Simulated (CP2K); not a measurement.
# NEXAFS of thionyl fluoride from linear-response TDDFT

Where do the core excitations of thionyl fluoride lie (O K and S L₂,₃ edges), and which settings decide that?

Calculated with CP2K 2026.2; linear-response TDDFT with core-valence separation, all-electron GAPW.

### 1. The starting structure

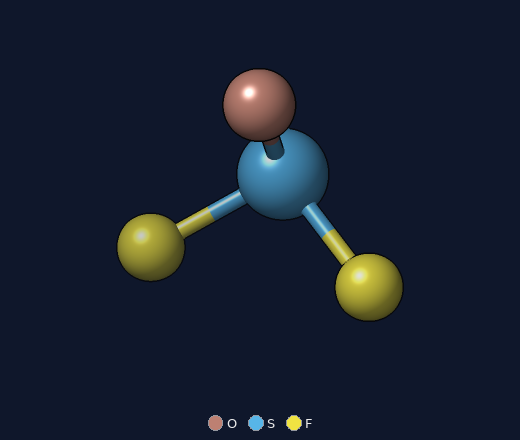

The starting structure, seen from a free direction (oxygen pink, sulfur blue, fluorine yellow).

Bond lengths: O1–S2 1.500 Å, S2–F3 1.594 Å, S2–F4 1.594 Å. Angles: O1–S2–F3 99.4°, O1–S2–F4 99.4°, F3–S2–F4 99.4°.

### 2. Relaxing the start structure

The start structure is a rough guess, built from the bonding pattern.

run.inp reads:

```
&GLOBAL
  PROJECT mol
  RUN_TYPE GEO_OPT
  PRINT_LEVEL LOW
  PREFERRED_DIAG_LIBRARY SCALAPACK
&END GLOBAL
&MOTION
  &GEO_OPT
    OPTIMIZER BFGS
    MAX_ITER 60
    MAX_FORCE 6.0E-4
    MAX_DR 6.0E-3
    RMS_DR 3.0E-3
  &END GEO_OPT
&END MOTION
&FORCE_EVAL
  &DFT
    BASIS_SET_FILE_NAME BASIS_MOLOPT_UZH
    POTENTIAL_FILE_NAME POTENTIAL_UZH
    CHARGE 0
    &MGRID
      CUTOFF 320
      REL_CUTOFF 40
    &END MGRID
    &SCF
      EPS_SCF 1.0E-6
      MAX_SCF 60
    &END SCF
    &XC
      &XC_FUNCTIONAL PBE
      &END XC_FUNCTIONAL
    &END XC
  &END DFT
  &SUBSYS
    &CELL
      ABC 10 10 10
      PERIODIC XYZ
    &END CELL
    &TOPOLOGY
      &CENTER_COORDINATES
      &END CENTER_COORDINATES
    &END TOPOLOGY
    &COORD
      O     1.306400   -0.150800   -0.308000
      S     0.085700    0.008600    0.549000
      F    -0.565900    1.279300   -0.159800
      F    -0.826200   -1.137200   -0.081200
    &END COORD
    &KIND O
      BASIS_SET TZV2P-MOLOPT-PBE-GTH-q6
      POTENTIAL GTH-PBE-q6
    &END KIND
    &KIND S
      BASIS_SET TZV2P-MOLOPT-PBE-GTH-q6
      POTENTIAL GTH-PBE-q6
    &END KIND
    &KIND F
      BASIS_SET TZV2P-MOLOPT-PBE-GTH-q7
      POTENTIAL GTH-PBE-q7
    &END KIND
  &END SUBSYS
&END FORCE_EVAL
```

Command:

```console
> OMP_NUM_THREADS=2 cp2k.psmp -i run.inp -o run.out
```

Numbers of over 12 decimals in the logs are rounded to 6 here.

Log:

```text
 [... set-up and first SCF ...]
    16 DIIS/Diag.  0.14E-05    0.3     0.00000065       -74.7171884338 -1.19E-11
  *** SCF run converged in    16 steps ***
  Electronic density on regular grids:        -25.9999975865        0.0000024135
  Core density on regular grids:               25.9999999990       -0.0000000010
  Total charge density on r-space grids:        0.0000024125
  Total charge density g-space grids:           0.0000024125
  Overlap energy of the core charge distribution:               7.44744e-08
[...]
Total charge density on r-space grids:        0.0000077070
  Total charge density g-space grids:           0.0000077070
  Overlap energy of the core charge distribution:               3.26499e-07
  Self energy of the core charge distribution:               -194.421161
  Core Hamiltonian energy:                                     53.509525
  Hartree energy:                                              81.274612
  Exchange-correlation energy:                                -15.092343
  Total energy:                                               -74.729366
 ENERGY| Total FORCE_EVAL ( QS ) energy [hartree]            -74.729366
```

Wall time 85 s (2 threads of Arm Neoverse V1, shared host); peak memory 0.58 GiB; 2.6 min of CPU time.

The optimisation converged. Bond lengths (Å): O1–S2 1.435, S2–F3 1.617, S2–F4 1.624.

### 3. O K edge, PBEh(45%), aug-cc-pVTZ

One atom of each bonding pattern is excited: O1 (bonded to S).

run.inp reads:

```
&GLOBAL
  PROJECT mol
  RUN_TYPE ENERGY
  PRINT_LEVEL LOW
  PREFERRED_DIAG_LIBRARY SCALAPACK
&END GLOBAL
&FORCE_EVAL
  &DFT
    BASIS_SET_FILE_NAME EMSL_BASIS_SETS
    POTENTIAL_FILE_NAME POTENTIAL
    AUTO_BASIS RI_XAS MEDIUM
    CHARGE 0
    &MGRID
      CUTOFF 300
      REL_CUTOFF 50
      NGRIDS 5
    &END MGRID
    &QS
      METHOD GAPW
    &END QS
    &POISSON
      PERIODIC NONE
      PSOLVER WAVELET
    &END POISSON
    &SCF
      SCF_GUESS ATOMIC
      EPS_SCF 1.0E-07
      MAX_SCF 60
    &END SCF
    &XC
      &XC_FUNCTIONAL
        &HYB_GGA_XC_PBEH
          _BETA 0.45
        &END HYB_GGA_XC_PBEH
      &END XC_FUNCTIONAL
      &HF
        FRACTION 0.45
        &MEMORY
          MAX_MEMORY 3000
        &END MEMORY
      &END HF
    &END XC
    &XAS_TDP
      &DONOR_STATES
        DEFINE_EXCITED BY_INDEX
        ATOM_LIST 1
        STATE_TYPES 1s
        N_SEARCH 8
        LOCALIZE
      &END DONOR_STATES
      TAMM_DANCOFF T
      N_EXCITED 30
      GRID O 150 200
      &KERNEL
        RI_REGION 3
        &XC_FUNCTIONAL
          &HYB_GGA_XC_PBEH
            _BETA 0.45
          &END HYB_GGA_XC_PBEH
        &END XC_FUNCTIONAL
        &EXACT_EXCHANGE
          FRACTION 0.45
        &END EXACT_EXCHANGE
      &END KERNEL
    &END XAS_TDP
    &LOCALIZE
    &END LOCALIZE
  &END DFT
  &SUBSYS
    &CELL
      ABC 11 11 11
      PERIODIC NONE
    &END CELL
    &TOPOLOGY
      &CENTER_COORDINATES
      &END CENTER_COORDINATES
    &END TOPOLOGY
    &COORD
      O     1.373863   -0.097624   -0.260377
      S     0.163533    0.003782    0.503095
      F    -0.677904    1.210606   -0.168106
      F    -0.859493   -1.116763   -0.074612
    &END COORD
    &KIND O
      BASIS_SET aug-cc-pVTZ
      POTENTIAL ALL
    &END KIND
    &KIND S
      BASIS_SET aug-cc-pVTZ
      POTENTIAL ALL
    &END KIND
    &KIND F
      BASIS_SET aug-cc-pVTZ
      POTENTIAL ALL
    &END KIND
  &END SUBSYS
&END FORCE_EVAL
```

Log:

```text
[banner, memory and clock lines left out]
 [... set-up lines ...]
 [... banner ...]
 TOTAL NUMBERS AND MAXIMUM NUMBERS
  Total number of            - Atomic kinds:                                   3
                             - Atoms:                                          4
                             - Shell sets:                                    52
                             - Shells:                                        58
                             - Primitive Cartesian functions:                 97
                             - Cartesian basis functions:                    224
                             - Spherical basis functions:                    188
  Maximum angular momentum of the orbital basis functions:                     3
 SCF PARAMETERS         Density guess:                                    ATOMIC
                        max_scf:                                              60
                        max_scf_history:                                       0
                        max_diis:                                              4
                        eps_scf:                                        1.00E-07
                        eps_scf_history:                                0.00E+00
                        eps_diis:                                       1.00E-01
                        eps_eigval:                                     1.00E-05
                        level_shift [a.u.]:                             0.000000
                        Mixing method:                           DIRECT_P_MIXING
                        No outer SCF
 Extrapolation method: initial_guess
 Number of electrons:                                                         42
 Number of occupied orbitals:                                                 21
 Number of molecular orbitals:                                                21
 Number of orbital functions:                                                188
 Number of independent orbital functions:                                    188
 SCF WAVEFUNCTION OPTIMIZATION
  Step     Update method      Time    Convergence         Total energy    Change
     1 P_Mix/Diag. 0.40E+00   18.7     0.29965904      -673.5063895755 -6.74E+02
     2 P_Mix/Diag. 0.40E+00    1.9     0.15989291      -673.1587900362  3.48E-01
     3 P_Mix/Diag. 0.40E+00    1.8     0.09628147      -672.9959181120  1.63E-01
     4 DIIS/Diag.  0.91E-02    1.8     0.05702467      -672.9164732000  7.94E-02
     5 DIIS/Diag.  0.17E-01    1.8     0.00953070      -672.8242304950  9.22E-02
     6 DIIS/Diag.  0.76E-02    1.8     0.00805575      -672.8246346787 -4.04E-04
     7 DIIS/Diag.  0.35E-01    1.8     0.00921385      -672.8240719410  5.63E-04
     8 DIIS/Diag.  0.59E-03    1.8     0.00017751      -672.8247244995 -6.53E-04
     9 DIIS/Diag.  0.68E-03    1.9     0.00011443      -672.8247247408 -2.41E-07
    10 DIIS/Diag.  0.43E-04    1.8     0.00003924      -672.8247249054 -1.65E-07
    11 DIIS/Diag.  0.56E-04    1.8     0.00000625      -672.8247249121 -6.74E-09
    12 DIIS/Diag.  0.69E-05    1.8     0.00000359      -672.8247249137 -1.61E-09
    13 DIIS/Diag.  0.34E-05    1.8     0.00000053      -672.8247249138 -6.42E-11
    14 DIIS/Diag.  0.13E-05    1.8     0.00000035      -672.8247249138 -7.39E-12
    15 DIIS/Diag.  0.14E-05    1.8     0.00000025      -672.8247249138 -5.68E-13
    16 DIIS/Diag.  0.60E-06    1.8     0.00000007      -672.8247249138  1.14E-13
  *** SCF run converged in    16 steps ***
  Electronic density on regular grids:        -27.1832155879       14.8167844121
  Core density on regular grids:               42.0000000000        0.0000000000
  Hard and soft densities (Lebedev):         -102.9987170363      -88.1819327119
  Total Rho_soft + Rho1_hard - Rho1_soft      -41.9999999123
  Total charge density (r-space):               0.0000000877
  Total Rho_soft + Rho0_soft (g-space):        -0.0000002033
  Overlap energy of the core charge distribution:               1.28082e-06
  Self energy of the core charge distribution:               -453.980392
  Core Hamiltonian energy:                                   -244.091927
  Hartree energy:                                              68.203697
  Exchange-correlation energy:                                 -9.164763
  Hartree-Fock Exchange energy:                               -24.008027
  GAPW| Exc from hard and soft atomic rho1:                   -21.666187
  GAPW| local Eh = 1 center integrals:                         11.882872
  Total energy:                                              -672.824725
  !===========================================================================!
  !                              XAS TDP                                      !
  !    Starting TDDFPT driven X-rays absorption spectroscopy calculations     !
  !===========================================================================!
  # Create and initialize the XAS_TDP environment
 LOCALIZE| The spread relative to a set of orbitals is computed
 LOCALIZE| Orbitals to be localized: Those with index between          1 and        8
 LOCALIZE| Spread defined by the Berry phase operator
 LOCALIZE| Optimal unitary transformation generated by Jacobi algorithm
  XAS_TDP| Reference calculation: Restricted Closed-Shell Kohn-Sham
  XAS_TDP| Tamm-Dancoff Approximation (TDA): On
  XAS_TDP| Transition Dipole Representation: VELOCITY
  XAS_TDP| EPS_PGF_XAS: 1.0E-05 (= EPS_PGF_ORB)
  XAS_TDP| EPS_FILTER: 1.0E-10
  XAS_TDP| Radial Grid(s) Info: Kind,  na,  nr
                                   O, 150, 200
  XAS_TDP| RI Region's Radius:  3.00 Ang
  XAS_TDP| XC Kernel Functional(s) used for the kernel:
 [... set-up lines ...]
  XAS_TDP| Exact Exchange Kernel: Yes
  EXACT_EXCHANGE| Scale: 0.450
  EXACT_EXCHANGE| Potential : Coulomb
  EXACT_EXCHANGE| EPS_SCREENING: 1.0E-08
  XAS_TDP| Overlap matrix occupation:  1.00
  # Localizing core orbitals for better identification
    Spread Functional     sum_in -w_i ln(|z_in|^2)    sum_in w_i(1-|z_in|^2)
                          sum_in w_i(1-|z_in|^2)/n
    Initial Spread (Berry) :                 1.1517981811        1.1471711479
                                             0.1433963935
    Localization by iterative Jacobi rotation
    Localization  for spin   1 converged in   2675 iterations
    Spread Functional     sum_in -w_i ln(|z_in|^2)    sum_in w_i(1-|z_in|^2)
                          sum_in w_i(1-|z_in|^2)/n
    Total Spread (Berry) :                   0.9425351909        0.9400323209
                                             0.1175040401
  # Diagonalize localized MOs wrt the KS matrix in the subspace of each excited
    atom for better donor state identification.
  # Assign the relevant subset of the    8  lowest energy MOs to excited atoms
                    Associated    Associated        Distance to   MO spread (Ang^2)
  Spin  MO index    atom index     atom kind    MO center (Ang)   -w_i ln(|z_ij|^2)
     1         4             1             O          1.614E-04           1.499E-02
  # Integrating the xc kernel on the atomic grids ...
      Excited atom, natoms in RI_REGION:
                 1                    4
  # Computing the RI 3-center Coulomb integrals ...
  # Computing the RI 3-center Exchange integrals for batch    1(/   1) of 1 atoms of kind: O
  # Start of calculations for donor state of type 1s for atom   1 of kind O
    The following localized MO(s) have been associated with the donor state(s)
    based on the overlap with the components of a minimal STO basis:
                                             Spin   MO index     overlap(sum)
                                                1          4          0.99866
    The next best overlap for spin 1 is 0.00000 for MO with index    1
    Mulliken population analysis retricted to the associated MO(s) yields:
                                                  Spin  MO index     charge
                                                     1         4      0.999
    Calculations done:
    First singlet XAS excitation energy (eV):                528.296747
  !===========================================================================!
  !     End of TDDFPT driven X-rays absorption spectroscopy calculations      !
  !===========================================================================!
 ENERGY| Total FORCE_EVAL ( QS ) energy [hartree]           -672.824725
```

The job ended after 54 s (2 threads; peak memory 2.1 GiB).

188 basis functions. The leading line of an atom is its first one with 35 % of the strongest within 2.5 eV of its lowest line over the strength cut. The first lines with a strength over 0.0015, states within 0.01 eV together:

| atom | energy (eV) | states | strength, one atom |
| --- | --- | --- | --- |
| O1 (bonded to S) | 528.30 | 1 | 0.0293 |
|  | 530.25 | 1 | 0.0219 |
|  | 531.32 | 1 | 0.0323 |
|  | 533.03 | 1 | 0.0056 |
|  | 533.92 | 1 | 0.0041 |
|  | 535.79 | 1 | 0.0063 |
|  | 535.84 | 1 | 0.0058 |

On this uncorrected scale the thresholds (GW2X ionisation energy less its shift, from the run below) lie at O1 534.4 eV; lines above them are discretised continuum.

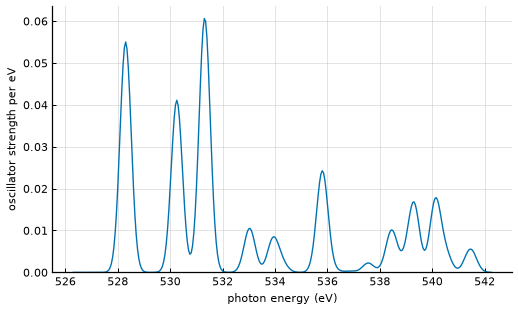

The O K spectrum of all atoms, Gaussian full width 0.5 eV.

### 4. GW2X correction, O K edge

Changed: GW2X switched on. The orbitals of the earlier run with this functional and basis are copied in, so most of the SCF is skipped.

run.inp: that of step 3 with these lines changed.

```diff
@@ -25,3 +25,3 @@
     &SCF
-      SCF_GUESS ATOMIC
+      SCF_GUESS RESTART
       EPS_SCF 1.0E-07
@@ -64,2 +64,4 @@
       &END KERNEL
+      &GW2X
+      &END GW2X
     &END XAS_TDP
```

Log:

```text
 [... SCF ...]
 Total energy:                                              -672.824725
 [...]
  # Start of calculations for donor state of type 1s for atom   1 of kind O
    The following localized MO(s) have been associated with the donor state(s)
    based on the overlap with the components of a minimal STO basis:
                                             Spin   MO index     overlap(sum)
                                                1          4          0.99866
    The next best overlap for spin 1 is 0.00000 for MO with index    1
    Mulliken population analysis retricted to the associated MO(s) yields:
                                                  Spin  MO index     charge
                                                     1         4      0.999
    - GW2X correction for donor MO with spin  1 and MO index    4:
                             iteration                convergence (eV)
                                     1                       17.690566
                                     2                        5.851789
                                     3                        0.200767
                                     4                        0.000185
      Final GW2X shift for this donor MO (eV):   2.770817
    Calculations done:
    First singlet XAS excitation energy (eV):                531.067551
    Ionization potentials for XPS (GW2X):                    537.136302
  !===========================================================================!
  !     End of TDDFPT driven X-rays absorption spectroscopy calculations      !
  !===========================================================================!
 ENERGY| Total FORCE_EVAL ( QS ) energy [hartree]           -671.336922
```

Elapsed: 29 s, on 2 threads; peak memory 2.1 GiB.

The closing ENERGY line (-671.337 Ha) differs from the SCF total energy (-672.825 Ha); it is printed after the GW2X step and isn't used here.

Against PBEh(45%) in aug-cc-pVTZ, the leading line moves by +2.77 eV, to 531.07 eV.

```csv
atom,GW2X shift (eV),core ionisation energy (eV),leading line (eV),term value (eV)
O1,2.77,537.14,531.07,6.07
```

### 5. S L₂,₃ edge, PBEh(45%), aug-cc-pVTZ

One atom of each bonding pattern is excited: S2 (bonded to 2 F and O).

run.inp: that of step 4 with these lines changed.

```diff
@@ -25,3 +25,3 @@
     &SCF
-      SCF_GUESS RESTART
+      SCF_GUESS ATOMIC
       EPS_SCF 1.0E-07
@@ -29,2 +29,7 @@
     &END SCF
+    &RELATIVISTIC
+      METHOD ZORA
+      ZORA_TYPE MP
+      TRANSFORMATION ATOM
+    &END RELATIVISTIC
     &XC
@@ -45,4 +50,4 @@
         DEFINE_EXCITED BY_INDEX
-        ATOM_LIST 1
-        STATE_TYPES 1s
+        ATOM_LIST 2
+        STATE_TYPES 2p
         N_SEARCH 8
@@ -51,4 +56,7 @@
       TAMM_DANCOFF T
-      N_EXCITED 30
-      GRID O 150 200
+      N_EXCITED 16
+      EXCITATIONS RCS_SINGLET
+      EXCITATIONS RCS_TRIPLET
+      SOC
+      GRID S 150 200
       &KERNEL
@@ -64,4 +72,2 @@
       &END KERNEL
-      &GW2X
-      &END GW2X
     &END XAS_TDP
```

Log:

```text
 [... SCF ...]
 Total energy:                                              -674.625383
 [...]
  # Start of calculations for donor state of type 2p for atom   2 of kind S
    The following localized MO(s) have been associated with the donor state(s)
    based on the overlap with the components of a minimal STO basis:
                                             Spin   MO index     overlap(sum)
                                                1          6          1.29444
[...]
1         8      1.009
    Calculations done:
    First singlet XAS excitation energy (eV):                165.773142
    First triplet XAS excitation energy (eV):                165.398391
    First SOC XAS excitation energy (eV):                    165.049372
  !===========================================================================!
  !     End of TDDFPT driven X-rays absorption spectroscopy calculations      !
  !===========================================================================!
 ENERGY| Total FORCE_EVAL ( QS ) energy [hartree]           -674.625383
```

Elapsed: 63 s, on 2 threads; peak memory 2 GiB.

188 basis functions. The leading line of an atom is its first one with 35 % of the strongest within 2.5 eV of its lowest line over the strength cut. The first lines with a strength over 0.0003, states within 0.01 eV together:

| atom | energy (eV) | states | strength, one atom |
| --- | --- | --- | --- |
| S2 (bonded to 2 F and O) | 165.38 | 1 | 0.0012 |
|  | 165.74 | 1 | 0.0011 |
|  | 166.45 | 1 | 0.0003 |
|  | 166.54 | 2 | 0.0032 |
|  | 166.80 | 1 | 0.0047 |
|  | 166.89 | 1 | 0.0018 |
|  | 167.34 | 1 | 0.0013 |

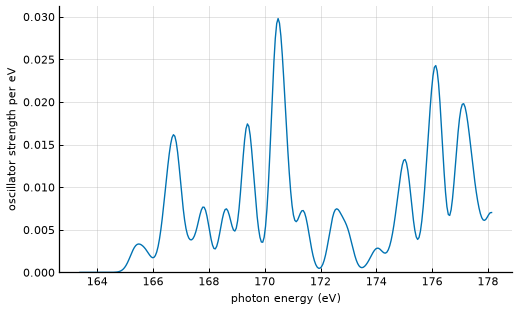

The S L₂,₃ spectrum of all atoms, Gaussian full width 0.5 eV.

### 6. GW2X correction, S L₂,₃ edge

Changed: GW2X switched on. The orbitals of the earlier run with this functional and basis are copied in, so most of the SCF is skipped.

run.inp: that of step 5 with these lines changed.

```diff
@@ -25,3 +25,3 @@
     &SCF
-      SCF_GUESS ATOMIC
+      SCF_GUESS RESTART
       EPS_SCF 1.0E-07
@@ -72,2 +72,4 @@
       &END KERNEL
+      &GW2X
+      &END GW2X
     &END XAS_TDP
```

Log:

```text
 [... SCF ...]
 Total energy:                                              -674.625383
 [...]
  # Start of calculations for donor state of type 2p for atom   2 of kind S
    The following localized MO(s) have been associated with the donor state(s)
    based on the overlap with the components of a minimal STO basis:
                                             Spin   MO index     overlap(sum)
                                                1          6          1.29444
[...]
First SOC XAS excitation energy (eV):                    167.887122
    Ionization potentials for XPS (GW2X + SOC):              177.115354
                                                             176.094759
                                                             176.052498
  !===========================================================================!
  !     End of TDDFPT driven X-rays absorption spectroscopy calculations      !
  !===========================================================================!
 ENERGY| Total FORCE_EVAL ( QS ) energy [hartree]           -673.139568
```

It took 33 s on 2 threads; peak memory 2.3 GiB.

The closing ENERGY line (-673.140 Ha) differs from the SCF total energy (-674.625 Ha); it is printed after the GW2X step and isn't used here.

The lowest line over the strength cut lies at 168.28 eV, against 165.38 eV (PBEh(45%), aug-cc-pVTZ).

Core ionisation energies at this level: S2 176.05/176.09/177.12 eV; the 2p½ level lies 1.04 eV above the 2p3/2 pair.

(Continued in part 2 of 2.)

[Banner, clock and machine lines of the logs are left out without a mark of their own.]

[Logs are printed without paths, hosts, clocks, repeated set-up lines and the standing remarks that a program may print on its own settings, such as how far it seeks lower states.]

[Hosts, paths, dates, database ids (printed as entryN), source tags and the programs' standing remarks are cut or masked in the printed files.]
